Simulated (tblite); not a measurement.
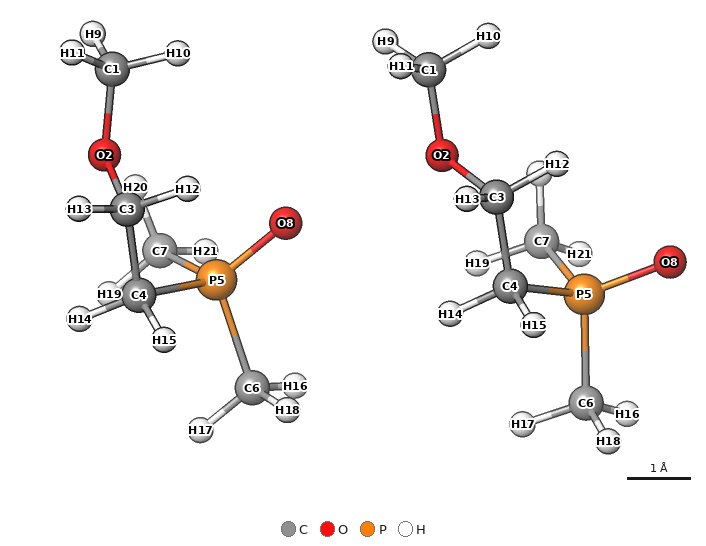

Two geometries of C$_{5}$H$_{13}$O$_{2}$P, drawn at one scale. One is the start of a relaxation, the other its converged end. A ball-and-stick model, seen from a free direction.

Computed with tblite 0.8.0, GFN2-xTB geometry optimisation, gas phase. 

**Which one is relaxed?**

The left one is the relaxed one. The energy falls by 0.253 eV in 119 geometry steps. The atom that moves furthest after the best rigid fit is H9 (0.99 Å). By element the largest moves are H 0.99 Å, O 0.79 Å, C 0.59 Å, P 0.33 Å. Near-neighbour distances that change, for instance: C4–P5 1.779 → 1.853 Å, P5–C6 1.784 → 1.839 Å, P5–C7 1.781 → 1.831 Å, P5–O8 1.506 → 1.468 Å. Among the angles between lasting bonds that change: C3–C4–P5 114.4° → 105.3°, P5–C7–H21 110.8° → 107.1°, P5–C6–H16 111.1° → 108.0°. Groups turn about C3–C4 by about 20°, C4–P5 by about 20°. The run took 0.5 s on 1 thread of AMD EPYC 9R45 96-Core Processor (shared host).
